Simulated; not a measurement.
# CuCl: crystal structure

CuCl in the tetragonal space group P4/nmm; a = 3.685 Å and c = 5.721 Å. The picture shows the structure after relaxing cell and atoms with PBEsol.

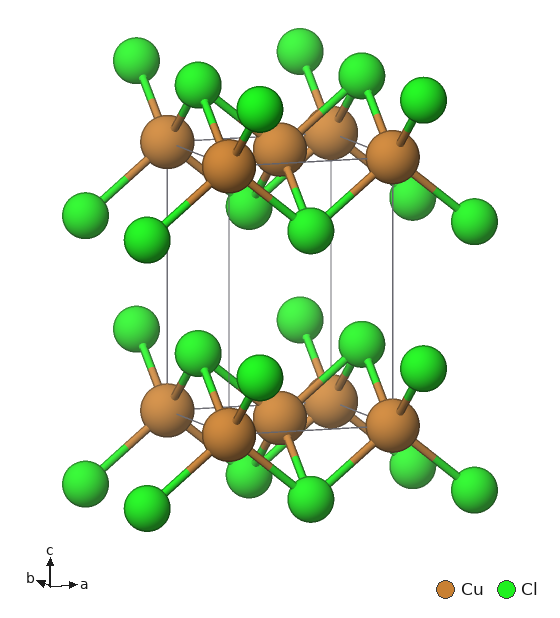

The frame is the conventional cell. Atoms beyond the cell are drawn where they complete the neighbours of those inside.

Each Cu has four Cl neighbours, 2.36 Å away, at the corners of a tetrahedron. The CuCl₄ tetrahedra share edges and corners with one another. Each Cl is bound to four Cu. The bonds drawn link the atoms into layers; none run from one layer to the next.

With 2 formula units in a cell of 77.7 Å³ the density is 4.23 g/cm³. The structure was constructed for the calculation and doesn't come from an experiment.

Measured cost: 5.5 s on 4 threads of Arm Neoverse V1, shared host (cell relaxation, PBEsol, CuCl, 4 atoms, k-mesh 6×6×4, cutoff 420 eV).
